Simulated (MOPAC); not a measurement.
# One shape, several levels: C2H6AuN (SMILES C[N](C)[Au])

We compute a comparison of 3 runs (PM6, PM6-D3H4, PM7) of C2H6AuN. 

The results are computed with MOPAC 23.2.5.

4 further runs of the same task are left out: 4 set aside as unsound or not needed.

## Step 1: The system as given

The species is C2H6AuN (10 atoms), meant as a singlet with charge 0. SMILES: `C[N](C)[Au]`. The coordinates come from a PBE0-D4/def2-TZVP relaxation.

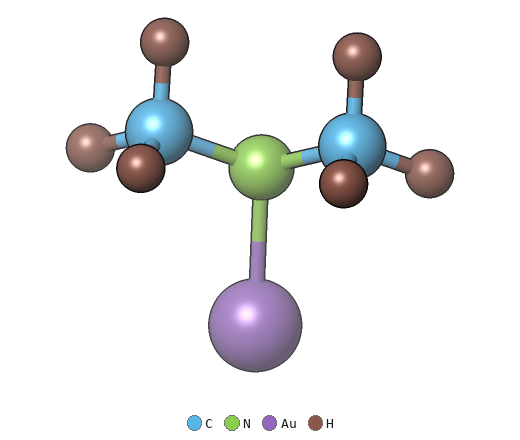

Viewed from a chosen angle; carbon blue, nitrogen green, gold purple, hydrogen brown.

## Step 2: Energy and forces at PM6 (run 1)

The input, calc.mop:

```
PM6 1SCF BONDS GRADIENTS DISP AUX(PRECISION=6) THREADS=1
C2H6AuN, PM6

C     -0.193300 1     1.014000 1    -0.612700 1
N     -0.295600 1    -0.420200 1    -0.448100 1
C      0.590800 1    -0.872900 1     0.602400 1
Au    -2.177500 1    -0.981400 1    -0.105200 1
H     -0.863800 1     1.359800 1    -1.399700 1
H     -0.384800 1     1.596500 1     0.301000 1
H      0.837500 1     1.234700 1    -0.927600 1
H      0.512700 1    -1.952400 1     0.733200 1
H      0.437900 1    -0.383300 1     1.576000 1
H      1.619100 1    -0.646000 1     0.283600 1
```

Started as:

```sh
mopac calc.mop
```

calc.out:

```text
MOPAC v23.2.5
PM6 CALCULATION RESULTS
[...]
           Empirical Formula: C2 H6 N Au  =    10 atoms
      MOLECULAR POINT GROUP   :   Cs
[...]
     SCF FIELD WAS ACHIEVED
[...]
                              SUM =        120.82508 KCAL/MOL = FINAL HEAT OF FORMATION
          TOTAL ENERGY            =      -1049.71484 EV
          ELECTRONIC ENERGY       =      -3105.30217 EV
          CORE-CORE REPULSION     =       2055.58733 EV
          COSMO AREA              =        111.03 SQUARE ANGSTROMS
          COSMO VOLUME            =         96.91 CUBIC ANGSTROMS
          GRADIENT NORM           =         82.33065          =       26.03524 PER ATOM
          IONIZATION POTENTIAL    =          8.699335 EV
          HOMO LUMO ENERGIES (EV) =         -8.699 -1.687
          NO. OF FILLED LEVELS    =         15
          MOLECULAR WEIGHT        =        241.0426         POINT GROUP:  Cs
[...]
                             CARTESIAN COORDINATES
   1    C       -0.193300000     1.014000000    -0.612700000
   2    N       -0.295600000    -0.420200000    -0.448100000
   3    C        0.590800000    -0.872900000     0.602400000
   4   Au       -2.177500000    -0.981400000    -0.105200000
   5    H       -0.863800000     1.359800000    -1.399700000
   6    H       -0.384800000     1.596500000     0.301000000
   7    H        0.837500000     1.234700000    -0.927600000
   8    H        0.512700000    -1.952400000     0.733200000
   9    H        0.437900000    -0.383300000     1.576000000
  10    H        1.619100000    -0.646000000     0.283600000
           Empirical Formula: C2 H6 N Au  =    10 atoms
[...]
              NET ATOMIC CHARGES AND DIPOLE CONTRIBUTIONS
  ATOM NO.   TYPE          CHARGE      No. of ELECS.   s-Pop       p-Pop       d-Pop
    1          C          -0.346056        4.3461     1.08407     3.26198
    2          N          -0.344947        5.3449     1.73125     3.61370
    3          C          -0.346083        4.3461     1.08407     3.26202
    4         Au           0.105760       10.8942     1.64565     0.00791     9.24067
    5          H           0.161301        0.8387     0.83870
    6          H           0.134815        0.8652     0.86519
    7          H           0.169534        0.8305     0.83047
    8          H           0.161307        0.8387     0.83869
    9          H           0.134823        0.8652     0.86518
   10          H           0.169545        0.8305     0.83045
 DIPOLE           X         Y         Z       TOTAL
 POINT-CHG.     0.486     0.769     0.881     1.266
 HYBRID        -0.117     0.427     0.739     0.862
 SUM            0.369     1.196     1.620     2.047
[...]
 * JOB ENDED NORMALLY *
[...]
```

Wall time 0.04 s (1 thread of AMD EPYC 9R14 (Zen 4), shared host).

## Step 3: Energy and gradient at PM6-D3H4 (run 2)

The input, input.mop:

```
PM6-D3H4 1SCF BONDS GRADIENTS DISP THREADS=1 AUX(PRECISION=6)
C2H6AuN charge 0

C     -0.193300 1     1.014000 1    -0.612700 1
N     -0.295600 1    -0.420200 1    -0.448100 1
C      0.590800 1    -0.872900 1     0.602400 1
Au    -2.177500 1    -0.981400 1    -0.105200 1
H     -0.863800 1     1.359800 1    -1.399700 1
H     -0.384800 1     1.596500 1     0.301000 1
H      0.837500 1     1.234700 1    -0.927600 1
H      0.512700 1    -1.952400 1     0.733200 1
H      0.437900 1    -0.383300 1     1.576000 1
H      1.619100 1    -0.646000 1     0.283600 1
```

Started as:

```sh
mopac input.mop
```

input.out:

```text
MOPAC v23.2.5
PM6-D3H4 CALCULATION RESULTS
[...]
           Empirical Formula: C2 H6 N Au  =    10 atoms
      MOLECULAR POINT GROUP   :   Cs
[...]
     SCF FIELD WAS ACHIEVED
[...]
                              SUM =        131.62789 KCAL/MOL = FINAL HEAT OF FORMATION
          TOTAL ENERGY            =      -1049.71484 EV
          ELECTRONIC ENERGY       =      -3105.30217 EV
          CORE-CORE REPULSION     =       2055.58733 EV
          COSMO AREA              =        111.03 SQUARE ANGSTROMS
          COSMO VOLUME            =         96.91 CUBIC ANGSTROMS
          GRADIENT NORM           =         93.04511          =       29.42345 PER ATOM
          IONIZATION POTENTIAL    =          8.699335 EV
          HOMO LUMO ENERGIES (EV) =         -8.699 -1.687
          NO. OF FILLED LEVELS    =         15
          MOLECULAR WEIGHT        =        241.0426         POINT GROUP:  Cs
[...]
                             CARTESIAN COORDINATES
   1    C       -0.193300000     1.014000000    -0.612700000
   2    N       -0.295600000    -0.420200000    -0.448100000
   3    C        0.590800000    -0.872900000     0.602400000
   4   Au       -2.177500000    -0.981400000    -0.105200000
   5    H       -0.863800000     1.359800000    -1.399700000
   6    H       -0.384800000     1.596500000     0.301000000
   7    H        0.837500000     1.234700000    -0.927600000
   8    H        0.512700000    -1.952400000     0.733200000
   9    H        0.437900000    -0.383300000     1.576000000
  10    H        1.619100000    -0.646000000     0.283600000
           Empirical Formula: C2 H6 N Au  =    10 atoms
[...]
              NET ATOMIC CHARGES AND DIPOLE CONTRIBUTIONS
  ATOM NO.   TYPE          CHARGE      No. of ELECS.   s-Pop       p-Pop       d-Pop
    1          C          -0.346056        4.3461     1.08407     3.26198
    2          N          -0.344947        5.3449     1.73125     3.61370
    3          C          -0.346083        4.3461     1.08407     3.26202
    4         Au           0.105760       10.8942     1.64565     0.00791     9.24067
    5          H           0.161301        0.8387     0.83870
    6          H           0.134815        0.8652     0.86519
    7          H           0.169534        0.8305     0.83047
    8          H           0.161307        0.8387     0.83869
    9          H           0.134823        0.8652     0.86518
   10          H           0.169545        0.8305     0.83045
 DIPOLE           X         Y         Z       TOTAL
 POINT-CHG.     0.486     0.769     0.881     1.266
 HYBRID        -0.117     0.427     0.739     0.862
 SUM            0.369     1.196     1.620     2.047
[...]
 * JOB ENDED NORMALLY *
[...]
```

Run time: 0.06 s. Hardware: 1 thread of AMD EPYC 9R14 (Zen 4), shared host.

## Step 4: Energy and gradient at PM7 (run 3)

The input, job.mop:

```
PM7 1SCF DISP GRADIENTS BONDS AUX(PRECISION=9) THREADS=1
C2H6AuN, PM7

C -0.193300 1 1.014000 1 -0.612700 1
N -0.295600 1 -0.420200 1 -0.448100 1
C 0.590800 1 -0.872900 1 0.602400 1
Au -2.177500 1 -0.981400 1 -0.105200 1
H -0.863800 1 1.359800 1 -1.399700 1
H -0.384800 1 1.596500 1 0.301000 1
H 0.837500 1 1.234700 1 -0.927600 1
H 0.512700 1 -1.952400 1 0.733200 1
H 0.437900 1 -0.383300 1 1.576000 1
H 1.619100 1 -0.646000 1 0.283600 1
```

Started as:

```sh
mopac job.mop
```

job.out:

```text
MOPAC v23.2.5
PM7 CALCULATION RESULTS
[...]
           Empirical Formula: C2 H6 N Au  =    10 atoms
      MOLECULAR POINT GROUP   :   Cs
[...]
     SCF FIELD WAS ACHIEVED
[...]
                              SUM =         91.59814 KCAL/MOL = FINAL HEAT OF FORMATION
          TOTAL ENERGY            =      -1194.64716 EV
          ELECTRONIC ENERGY       =      -3224.72132 EV
          CORE-CORE REPULSION     =       2030.07416 EV
          COSMO AREA              =        111.03 SQUARE ANGSTROMS
          COSMO VOLUME            =         96.91 CUBIC ANGSTROMS
          GRADIENT NORM           =         69.16340          =       21.87139 PER ATOM
          IONIZATION POTENTIAL    =          7.748448 EV
          HOMO LUMO ENERGIES (EV) =         -7.748  0.407
          NO. OF FILLED LEVELS    =         15
          MOLECULAR WEIGHT        =        241.0426         POINT GROUP:  Cs
[...]
                             CARTESIAN COORDINATES
   1    C       -0.193300000     1.014000000    -0.612700000
   2    N       -0.295600000    -0.420200000    -0.448100000
   3    C        0.590800000    -0.872900000     0.602400000
   4   Au       -2.177500000    -0.981400000    -0.105200000
   5    H       -0.863800000     1.359800000    -1.399700000
   6    H       -0.384800000     1.596500000     0.301000000
   7    H        0.837500000     1.234700000    -0.927600000
   8    H        0.512700000    -1.952400000     0.733200000
   9    H        0.437900000    -0.383300000     1.576000000
  10    H        1.619100000    -0.646000000     0.283600000
           Empirical Formula: C2 H6 N Au  =    10 atoms
[...]
              NET ATOMIC CHARGES AND DIPOLE CONTRIBUTIONS
  ATOM NO.   TYPE          CHARGE      No. of ELECS.   s-Pop       p-Pop       d-Pop
    1          C          -0.251281        4.2513     1.05871     3.19257
    2          N          -0.339634        5.3396     1.70186     3.63777
    3          C          -0.251283        4.2513     1.05870     3.19258
    4         Au           0.023082       10.9769     1.17457     0.02719     9.77516
    5          H           0.143814        0.8562     0.85619
    6          H           0.115406        0.8846     0.88459
    7          H           0.150339        0.8497     0.84966
    8          H           0.143816        0.8562     0.85618
    9          H           0.115404        0.8846     0.88460
   10          H           0.150338        0.8497     0.84966
 DIPOLE           X         Y         Z       TOTAL
 POINT-CHG.     1.322     1.095     0.847     1.914
 HYBRID        -1.548    -0.056     0.912     1.798
 SUM           -0.226     1.039     1.759     2.055
[...]
 * JOB ENDED NORMALLY *
[...]
```

Run time: 0.04 s. Hardware: 1 thread of AMD EPYC 9R14 (Zen 4), shared host.

## Step 5: All runs side by side

| run | level | heat of formation (kcal/mol) | dipole moment (D) | HOMO energy (eV) | LUMO energy (eV) | wall time |
| --- | --- | --- | --- | --- | --- | --- |
| 1 | PM6 | 120.83 | 2.05 | -8.70 | -1.69 | 0.04 s |
| 2 | PM6-D3H4 | 131.63 | 2.05 | -8.70 | -1.69 | 0.06 s |
| 3 | PM7 | 91.60 | 2.06 | -7.75 | 0.41 | 0.04 s |

## Step 6: Summary of results

| quantity | value |
| --- | --- |
| run 3: total energy | -43.90247 Eh |
| run 3: dipole moment | 2.06 D |
| run 3: HOMO energy | -7.75 eV |
| run 3: LUMO energy | 0.41 eV |
| run 3: HOMO–LUMO gap | 8.15 eV |
| run 3: dispersion energy | -0.61 kJ/mol |
| run 3: heat of formation at this unrelaxed shape | 91.6 kcal/mol |
| run 3: largest force on an atom | 2.138 eV/Å |

What this shows: The dipole moment (its size) runs from 2.05 D (PM6) to 2.06 D (PM7). The HOMO–LUMO gap runs from 7.01 eV (PM6) to 8.15 eV (PM7). Force-field and semi-empirical energies have zeros of their own, so their totals don't compare. All runs together took 0.14 s, the longest 0.06 s.
